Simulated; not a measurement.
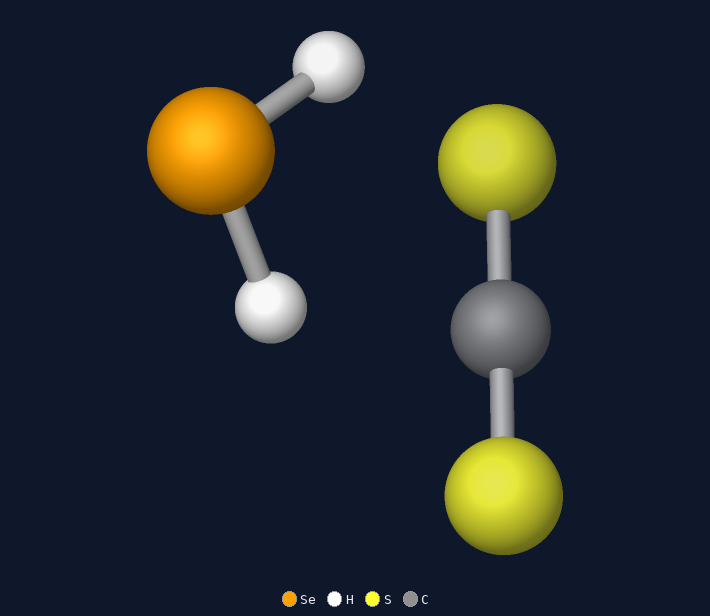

Starting geometry of the run.

The calculation was set up as follows.

```yaml
crystal:
  periodic: [false, false, false]
  atoms:
    - {symbol: Se, position_ang: [-0.352667, -0.018193, -2.373995]}
    - {symbol: H, position_ang: [-1.101300, 0.356255, -1.168846]}
    - {symbol: H, position_ang: [0.888473, -0.130344, -1.600054]}
    - {symbol: S, position_ang: [1.452386, -0.942442, 1.524339]}
    - {symbol: C, position_ang: [0.189226, -0.069422, 1.717148]}
    - {symbol: S, position_ang: [-1.076117, 0.804246, 1.901409]}
basis:
  gaussian: {orbitals: cc-pVDZ}
hamiltonian: {xc: hf}
md: {n_steps: 30, timestep: 0.75, temperature: 1000, ensemble: nvt_langevin, seed: 380, friction: 0.002, initial_velocities: maxwell_boltzmann}
```

Command:

```sh
dft run in.yaml --threads 4 --pin off --events-out ev --progress --plain --max-ram 9574MiB
```

Result (its end):

```
mean field -87998.57000612 eV, -3233.8878001517 hartree, gradient 4.2e-5 eV, S^2 0.000000; 0 other end points of the search recorded, 0 dependent functions left out
the calculation of the forces begins
reference -87998.57000612 eV, -3233.8878001517 hartree; 37, 37 occupied and 50, 50 virtual orbitals, 1015 factors
md step    29: t =    21.75 fs  T =   666.6 K  F+E_penalty+E_count = -87998.57000612 eV  E_kin = 0.516960 eV  (36 SCF iters)
these checks for a lower state are left out or cut short: starts, cluster_reference, orbital_swaps, neighbouring_geometries, increment
1015 factors; integrals over basis functions are off by at most 5.9e-4 eV
mean field -87998.56394089 eV, -3233.8875772588 hartree, gradient 4.2e-5 eV, S^2 0.000000; 0 other end points of the search recorded, 0 dependent functions left out
the calculation of the forces begins
reference -87998.56394089 eV, -3233.8875772588 hartree; 37, 37 occupied and 50, 50 virtual orbitals, 1015 factors
1015 factors; integrals over basis functions are off by at most 5.9e-4 eV
mean field -87998.56394089 eV, -3233.8875772588 hartree, gradient 4.2e-5 eV, S^2 0.000000; 1 other end points of the search recorded, 0 dependent functions left out
the calculation of the forces begins
reference -87998.56394089 eV, -3233.8875772588 hartree; 37, 37 occupied and 50, 50 virtual orbitals, 1015 factors
md step    30: t =    22.50 fs  T =   660.2 K  F+E_penalty+E_count = -87998.56394089 eV  E_kin = 0.512029 eV  (39 SCF iters)
Total energy: -87998.56394089 eV, -3233.8875772588 hartree
Atom 0 at    -0.333203     0.061231    -2.376746 Å, force     0.855178    -1.424351     1.379309 eV/Å
Atom 1 at    -0.850888    -1.206971    -1.649696 Å, force     0.754153     1.503977    -0.810399 eV/Å
Atom 2 at     1.070233     0.017834    -1.738306 Å, force    -1.627608    -0.070730    -0.657296 eV/Å
Atom 3 at     1.486693    -0.924672     1.442511 Å, force    -0.472728    -0.134435     0.491784 eV/Å
Atom 4 at     0.163485    -0.168435     1.795092 Å, force     0.640939     0.440883    -0.778208 eV/Å
Atom 5 at    -1.069707     0.757224     1.945989 Å, force    -0.149933    -0.315343     0.374810 eV/Å
Dipole moment:     0.030080    -0.072472     0.141718 e Å
```

The run converged.

Time and hardware: the calculation behind this (6 atoms in its input) took 13 s (wall time) on 4 threads of AMD EPYC 9R45. The host was shared with other jobs. The program was a development build.
